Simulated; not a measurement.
# Bond angles in amorphous 58Al₂O₃–42Ga₂O₃ (mol %)

Amorphous 58Al₂O₃–42Ga₂O₃ (mol %) at 4.22 g/cm³. 95 atoms were held at 5000 K as a melt, then quenched to 300 K at 100 K/ps, with the pair potential of Pedone and co-workers (2006); then Ga took the place of Fe. After that cell and atoms were relaxed with PBE, which took the density from 4.54 to 4.22 g/cm³.

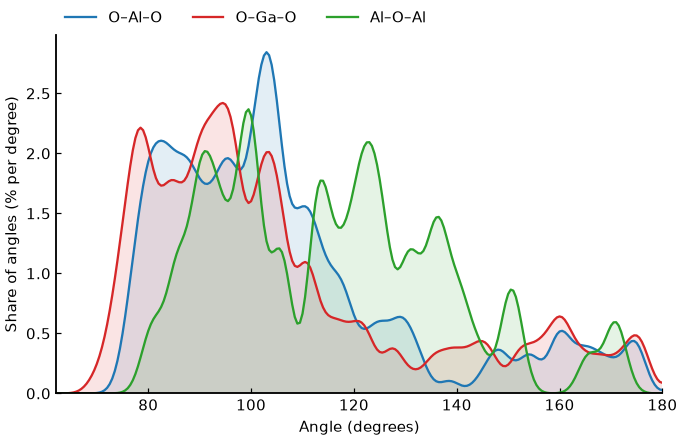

The O–Al–O angles average 106.9° with a standard deviation of 24.5°; 10 of the 22 Al atoms have five neighbours, 9 four and 3 six, counted to 2.4 Å. The O–Ga–O angles average 105.9° with a standard deviation of 27.3°; 8 of the 16 Ga atoms have five neighbours, 5 six and 3 four, counted to 2.6 Å. The Al–O–Al angles average 115.6° with a standard deviation of 22.2°. The curves are smoothed by 2°.

Unless a measurement is named, the values are calculated.

Cost of the run (cell relaxation, PBE, Al22Ga16O57, 95 atoms, k-mesh 1×1×1, cutoff 420 eV): 2.8 min of wall time on 4 threads of Intel Xeon Platinum 8375C at 2.90GHz (Ice Lake), shared host.
